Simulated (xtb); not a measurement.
**CH2BBrO3 (SMILES OB1OC(Br)O1) at GFN0-xTB**

What is the energy change on altering one bond length of CH2BBrO3 at GFN0-xTB? 

The calculation is run with xtb 6.7.1.

16 further runs of the same task are left out: 16 set aside as unsound or not needed.

## (1) Starting point

CH2BBrO3: 8 atoms, total charge 0, spin state singlet. As SMILES, `OB1OC(Br)O1`. Geometry: relaxed at PBE0-D4/def2-TZVP.

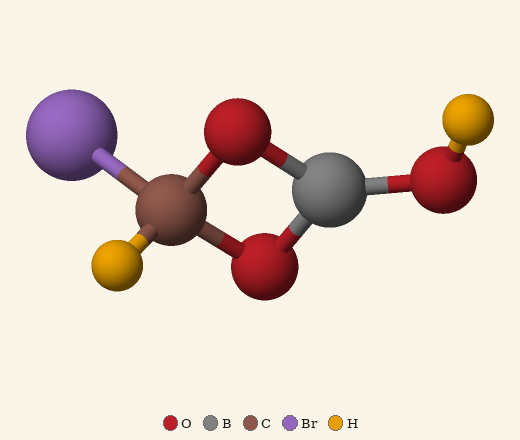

The structure, seen from a chosen angle (oxygen red, boron grey, carbon brown, bromine purple, hydrogen amber).

## (2) Energy and forces at GFN0-xTB

File struc.xyz:

```xyz
8

O     -0.78160    -1.87430    -0.58160
B     -0.24890    -0.69200    -0.27100
O      1.02820    -0.19740    -0.51790
C      0.52840     0.96140     0.09820
Br     1.48810     1.44110     1.70920
O     -0.75670     0.44770     0.35670
H     -1.69430    -1.98270    -0.30350
H      0.52880     1.83900    -0.54570
```

Launch:

```
xtb struc.xyz --uhf 0 --gfn 0 --json --grad | tee xtb.out
```

Standard output:

```text
* xtb version 6.7.1
[...]
          :  # basis functions                  34          :
[...]
          :  # electrons                        34          :
[...]
 Zeroth order Hamiltonian       ...        0 min,  0.000 sec ( 12.367%)
[...]
         ::                     SUMMARY                     ::
         :::::::::::::::::::::::::::::::::::::::::::::::::::::
         :: total energy             -18.030068509040 Eh    ::
         :: gradient norm              0.045485144714 Eh/a0 ::
         :: HOMO-LUMO gap              4.890359945760 eV    ::
         ::.................................................::
         :: H0 energy                -18.014529260126 Eh    ::
         :: repulsion energy           0.099648779084 Eh    ::
         :: electrostat energy        -0.056580214697 Eh    ::
         :: -> Gsolv                   0.000000000000 Eh    ::
         ::    -> Gsasa                0.000000000000 Eh    ::
         ::    -> Gshift               0.000000000000 Eh    ::
         :: dispersion energy         -0.002136230511 Eh    ::
         :: short-range corr.         -0.056471582791 Eh    ::
         :: add. restraining           0.000000000000 Eh    ::
         :: total charge              -0.000000000000 e     ::
         :::::::::::::::::::::::::::::::::::::::::::::::::::::
[...]
        17        2.0000           -0.4164196             -11.3314 (HOMO)
        18                         -0.2367022              -6.4410 (LUMO)
[...]
     #   Z          covCN         q      C6AA      α(0)
     1   8 O        1.593    -0.338    19.578     5.983
     2   5 B        3.089     0.157    32.261     9.245
     3   8 O        1.663    -0.237    17.795     5.706
     4   6 C        4.269     0.556    14.773     5.527
     5  35 Br       0.960    -0.209   186.371    22.026
     6   8 O        1.662    -0.279    18.503     5.819
     7   1 H        0.806     0.324     0.652     1.268
     8   1 H        0.926     0.026     2.648     2.545
[...]
     #   Z sym  total        # sym  WBO       # sym  WBO       # sym  WBO
 ---------------------------------------------------------------------------
     1   8 O    2.192 --     2 B    1.138     7 H    0.969
     2   5 B    3.053 --     1 O    1.138     3 O    0.928     6 O    0.910
     3   8 O    2.091 --     4 C    0.977     2 B    0.928
     4   6 C    3.893 --     3 O    0.977     6 O    0.973     8 H    0.951
                             5 Br   0.943
     5  35 Br   1.129 --     4 C    0.943
     6   8 O    2.076 --     4 C    0.973     2 B    0.910
     7   1 H    0.987 --     1 O    0.969
     8   1 H    1.011 --     4 C    0.951
 ---------------------------------------------------------------------------
[...]
          | TOTAL ENERGY              -18.030068509040 Eh   |
          | GRADIENT NORM               0.045485144714 Eh/α |
          | HOMO-LUMO GAP               4.890359945760 eV   |
           -------------------------------------------------
[...]
```

Standard error:

```text
normal termination of xtb
```

It took 0.026 s on 1 thread of Intel Xeon 6975P-C (Granite Rapids), shared host.

## (3) The distorted shape, same level

File mol.xyz:

```xyz
8

O     -0.051420    -1.787578    -0.804086
B      0.481280    -0.605278    -0.493486
O      1.758380    -0.110678    -0.740386
C      1.258580     1.048122    -0.124286
Br     2.218280     1.527822     1.486714
O     -0.026520     0.534422     0.134214
H     -1.694300    -1.982700    -0.303500
H      1.258980     1.925722    -0.768186
```

Launch:

```
xtb mol.xyz --grad -u 0 --gfn 0 > run.log
```

Standard output:

```text
* xtb version 6.7.1
[...]
          :  # basis functions                  34          :
[...]
          :  # electrons                        34          :
[...]
 Zeroth order Hamiltonian       ...        0 min,  0.000 sec ( 13.324%)
[...]
         ::                     SUMMARY                     ::
         :::::::::::::::::::::::::::::::::::::::::::::::::::::
         :: total energy             -17.940481098958 Eh    ::
         :: gradient norm              0.122210954327 Eh/a0 ::
         :: HOMO-LUMO gap              1.409620869504 eV    ::
         ::.................................................::
         :: H0 energy                -17.899858023537 Eh    ::
         :: repulsion energy           0.081674307073 Eh    ::
         :: electrostat energy        -0.057321925963 Eh    ::
         :: -> Gsolv                   0.000000000000 Eh    ::
         ::    -> Gsasa                0.000000000000 Eh    ::
         ::    -> Gshift               0.000000000000 Eh    ::
         :: dispersion energy         -0.002226669243 Eh    ::
         :: short-range corr.         -0.062748787288 Eh    ::
         :: add. restraining           0.000000000000 Eh    ::
         :: total charge              -0.000000000000 e     ::
         :::::::::::::::::::::::::::::::::::::::::::::::::::::
[...]
        17        2.0000           -0.4167664             -11.3408 (HOMO)
        18                         -0.3649638              -9.9312 (LUMO)
[...]
     #   Z          covCN         q      C6AA      α(0)
     1   8 O        0.788    -0.318    20.058     6.008
     2   5 B        3.089     0.213    30.917     9.050
     3   8 O        1.663    -0.227    17.638     5.681
     4   6 C        4.269     0.544    14.908     5.552
     5  35 Br       0.960    -0.200   186.095    22.010
     6   8 O        1.662    -0.259    18.160     5.765
     7   1 H        0.000     0.212     2.596     2.946
     8   1 H        0.926     0.034     2.529     2.487
[...]
     #   Z sym  total        # sym  WBO       # sym  WBO       # sym  WBO
 ---------------------------------------------------------------------------
     1   8 O    2.179 --     2 B    1.164     7 H    0.904
     2   5 B    3.093 --     1 O    1.164     3 O    0.929     6 O    0.925
     3   8 O    2.160 --     4 C    0.978     2 B    0.929
     4   6 C    3.892 --     3 O    0.978     6 O    0.970     8 H    0.951
                             5 Br   0.943
     5  35 Br   1.129 --     4 C    0.943
     6   8 O    2.111 --     4 C    0.970     2 B    0.925
     7   1 H    1.001 --     1 O    0.904
     8   1 H    1.011 --     4 C    0.951
 ---------------------------------------------------------------------------
[...]
          | TOTAL ENERGY              -17.940481098958 Eh   |
          | GRADIENT NORM               0.122210954327 Eh/α |
          | HOMO-LUMO GAP               1.409620869504 eV   |
           -------------------------------------------------
[...]
```

Standard error:

```text
normal termination of xtb
```

Wall time 0.025 s (1 thread of Intel Xeon 6975P-C (Granite Rapids), shared host).

## (4) Outcome

Level: GFN0-xTB.

| quantity | value |
| --- | --- |
| first shape: total energy | -18.03007 Eh |
| first shape: dipole moment | 3.46 D |
| first shape: HOMO energy | -11.33 eV |
| first shape: LUMO energy | -6.44 eV |
| first shape: HOMO–LUMO gap | 4.89 eV |
| first shape: dispersion energy | -5.61 kJ/mol |
| first shape: largest force on an atom | 1.156 eV/Å |
| first shape: mean polarisability (D4 model) | 58.1 bohr³ |
| distorted shape: total energy | -17.94048 Eh |
| distorted shape: dipole moment | 2.15 D |
| distorted shape: HOMO energy | -11.34 eV |
| distorted shape: LUMO energy | -9.93 eV |
| distorted shape: HOMO–LUMO gap | 1.41 eV |
| distorted shape: dispersion energy | -5.85 kJ/mol |
| distorted shape: largest force on an atom | 4.008 eV/Å |
| distorted shape: mean polarisability (D4 model) | 59.5 bohr³ |
| energy change with the O1–H7 bond stretched from 0.960 to 1.729 Å | 2.438 eV |

In words: With the O1–H7 bond stretched from 0.960 to 1.729 Å the energy rises by 2.44 eV (235 kJ/mol). The first shape isn't relaxed at this level, so the change isn't measured from a minimum. The largest force (first shape) is 1.16 eV/Å: the shape isn't a stationary point for this species at this level.
